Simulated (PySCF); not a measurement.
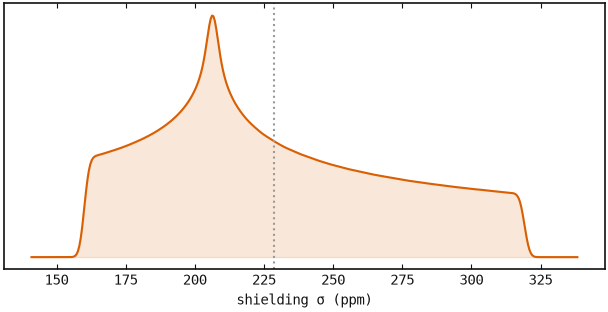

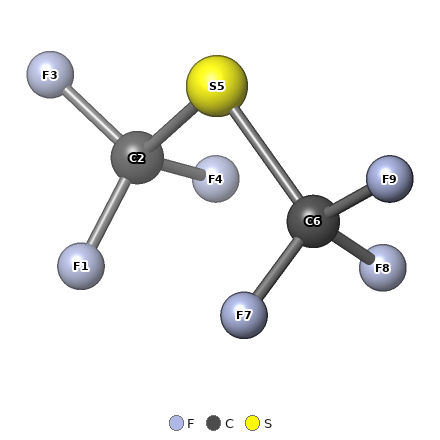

Static powder pattern (¹⁹F) from GIAO shielding tensors of C₂F₆S, SMILES FC(F)(F)SC(F)(F)F, PBE0/pcSseg-2, PySCF 2.14.0, at a PBE0-D3(BJ)/def2-SVP geometry (no frequency check); absolute shielding, one fixed geometry of the isolated molecule without any motion, no dipolar terms. The dotted line is the isotropic value; skew is 3(σiso − σ22)/span.

Q: The pattern belongs to F9. Give the principal values, span and skew.

A: F9: σ11, σ22, σ33 = 160, 206, 319 ppm, isotropic 229, span 159 ppm, skew 0.42.

The PBE0/pcSseg-2 NMR shielding run behind this (9 atoms in its input) took 73 s of wall time on one thread of Arm Neoverse V1, with a peak memory of 1.5 GiB. The host was shared with other jobs, which can slow a run.
